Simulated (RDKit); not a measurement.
Run report: CH5FOSi, geometry relaxation

System: CH5FOSi, SMILES CO[SiH2]F.
Method: UFF (RDKit 2026.09.1).

The geometry comes from this level: PBE0-D4/def2-TZVP.

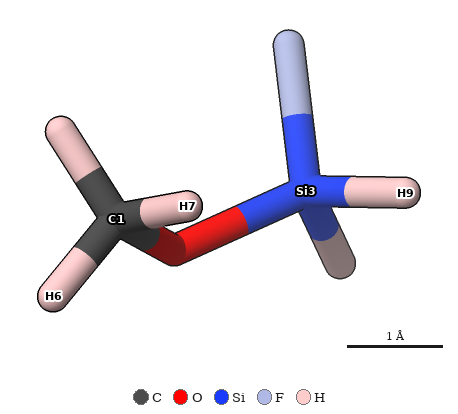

**Figure 1.** The input geometry (stick view, seen at a tilt; atoms are numbered from 1 in the order of the input). Bond lengths as drawn: C–H 1.09 to 1.10 Å, C–O 1.41 Å, F–Si 1.60 Å, H–Si 1.47 to 1.48 Å and O–Si 1.62 Å.

## Summary

| quantity | value |
| --- | --- |
| outcome | converged |
| total energy | 0.005002 hartree |
| hardware | 1 thread of Intel Xeon @ 2.50GHz (Skylake/Cascade Lake), 64 GiB of memory available, shared host |
| peak memory | 0.072 GiB |

## Input file (run.py)
```python
import json
import numpy as np
from rdkit import Chem
from rdkit.Chem import AllChem

m = Chem.MolFromMolFile("mol.sdf", removeHs=False)
symbols = [a.GetSymbol() for a in m.GetAtoms()]
start = m.GetConformer().GetPositions().copy()

ff = AllChem.UFFGetMoleculeForceField(m)
e0 = ff.CalcEnergy()
print(f"start   E = {e0:.5f} kcal/mol")
path, flag, n = [], 1, 0
while flag and n < 2000:
    flag = ff.Minimize(maxIts=50, forceTol=0.0001)
    n += 50
    path.append((n, ff.CalcEnergy(), m.GetConformer().GetPositions().tolist()))
    print(f"{n:5d}   E = {path[-1][1]:.5f} kcal/mol")
print("converged" if flag == 0 else "iteration limit reached")
final = m.GetConformer().GetPositions()
for a, p in zip(symbols, final):
    print(f"{a:<2} {p[0]:11.5f} {p[1]:11.5f} {p[2]:11.5f}")
print(f"energy gained {e0 - path[-1][1]:.4f} kcal/mol")
json.dump(dict(symbols=symbols, start=start.tolist(), start_energy=e0, energy=path[-1][1], final=final.tolist(), path=path, success=flag == 0), open("results.json", "w"))
```

## File mol.sdf
```

     RDKit          3D

  9  8  0  0  0  0  0  0  0  0999 V2000
   -0.2802    1.1507   -0.6884 C   0  0  0  0  0  0  0  0  0  0  0  0
   -0.7436   -0.0642   -0.1380 O   0  0  0  0  0  0  0  0  0  0  0  0
    0.1689   -1.1277    0.6799 Si  0  0  0  0  0  4  0  0  0  0  0  0
    1.2020   -1.8652   -0.2901 F   0  0  0  0  0  0  0  0  0  0  0  0
    0.1896    0.9790   -1.6608 H   0  0  0  0  0  0  0  0  0  0  0  0
   -1.1359    1.8136   -0.8230 H   0  0  0  0  0  0  0  0  0  0  0  0
    0.4434    1.6435   -0.0290 H   0  0  0  0  0  0  0  0  0  0  0  0
   -0.7482   -2.1417    1.2319 H   0  0  0  0  0  0  0  0  0  0  0  0
    0.9924   -0.4342    1.7003 H   0  0  0  0  0  0  0  0  0  0  0  0
  2  1  1  0
  3  2  1  0
  4  3  1  0
  5  1  1  0
  6  1  1  0
  7  1  1  0
  8  3  1  0
  9  3  1  0
M  END
$$$$
```

Launched with:
```bash
python run.py
```

## Log
```
start   E = 21.59907 kcal/mol
   50   E = 3.13855 kcal/mol
converged
C     -0.27423     1.11021    -0.60028
O     -0.98461     0.01683    -0.07503
Si     0.14639    -1.09577     0.61804
F      1.06594    -1.81022    -0.60252
H      0.41887     0.79484    -1.41278
H     -1.00193     1.81828    -1.04713
H      0.27353     1.66146     0.19722
H     -0.58888    -2.14299     1.34225
H      1.03331    -0.39883     1.56305
energy gained 18.4605 kcal/mol
```

Time and hardware: the RDKit run behind this (9 atoms in its input) took 0.22 s (wall time) on one thread of Intel Xeon Platinum 8259CL (Skylake/Cascade Lake). The machine was shared, so the time is rough.
